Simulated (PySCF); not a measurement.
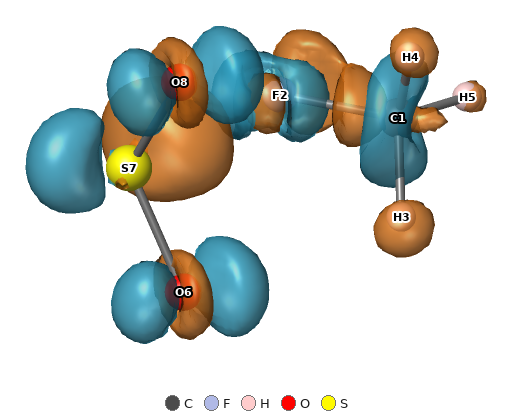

Figure 1: CH₃FO₂S, SMILES `CF.O=S=O`. Density of the complex less the densities of the two fragments at the same geometry, ±0.01 e/Å³ (light blue: gain, orange: loss). Fragment A: H3CF (atoms 1–5); fragment B: SO2.

PySCF calculation, PBE0/6-31G*, gas phase; geometry: GFN2-xTB. GFN2-xTB bond lengths at metals and heavier atoms can be off by up to 0.1 Å and shapes distorted, which carries into these values.

Geometry (Å), atoms numbered from 1:

```
C1      -2.0162    0.0065    0.5023
F2      -1.4443   -0.0333   -0.7522
H3      -1.6008    0.8689    1.0228
H4      -1.7544   -0.9209    1.0102
H5      -3.0931    0.1003    0.3725
O6       0.9226    1.2248    0.4092
S7       1.0246    0.0023   -0.3404
O8       0.9713   -1.2029    0.4404
```

Question: How is the density rearranged on binding?

Answer: Hirshfeld charges show 0.037 e passing from A to B. By Hirshfeld charges, electrons gather most on O6 (−0.026 e) and leave S7 most (+0.014 e); 0.13 e is displaced in all, which induces a dipole of 0.75 D.

Question: What is the interaction energy, and which contacts carry it?

Answer: The counterpoise-corrected interaction energy of the frozen fragments is −1.1 kcal/mol without dispersion correction and −2.5 kcal/mol with D3(BJ). The pair geometry is semi-empirical, not a minimum at this level. Contacts: F2···S7, 2.50 Å, ρ = 0.029 a.u.; H3···O6, weak C–H hydrogen bond, 2.62 Å, ρ = 0.008 a.u. The pose is a local one from a semi-empirical search, not shown to be the most stable.

Timing: the PySCF run behind this (8 atoms in its input) needed 16 s of wall time on one thread of Arm Neoverse V2. The host was shared with other jobs.
